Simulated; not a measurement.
# Electrostatic potential of Pd(531)

A slab of Pd(531) between vacuum on both sides (PBEsol, 14 × 14 k-points in the plane). The curve is the electrostatic potential energy of an electron, averaged over planes parallel to the surface; zero is the Fermi level.

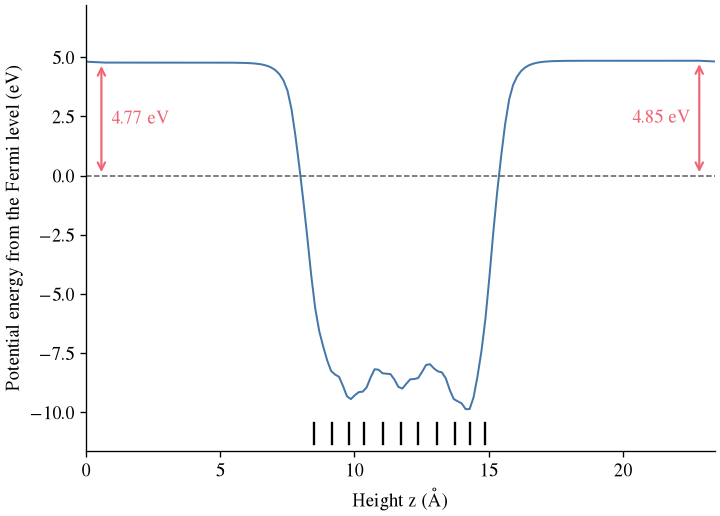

Away from the slab the potential is flat, and its height above the Fermi level is the work function: 4.85 eV on the upper face and 4.77 eV on the lower one. The difference of 0.08 eV is the step that the slab's dipole makes between its two sides. The ticks at the foot mark the 11 atomic layers, 6.4 Å from the first to the last. Near the lower face the layers keep the bulk's spacing, near the upper one they are relaxed. Near the atoms the curve depends on how their cores are smoothed; only its flat parts count here.

Values given without a source come from calculations.

Cost of the run (SCF and DOS, PBEsol, Pd, 11 atoms, k-mesh 14×14×1, cutoff 420 eV): 5.1 min of wall time on 4 threads of Arm Neoverse V2, shared host.
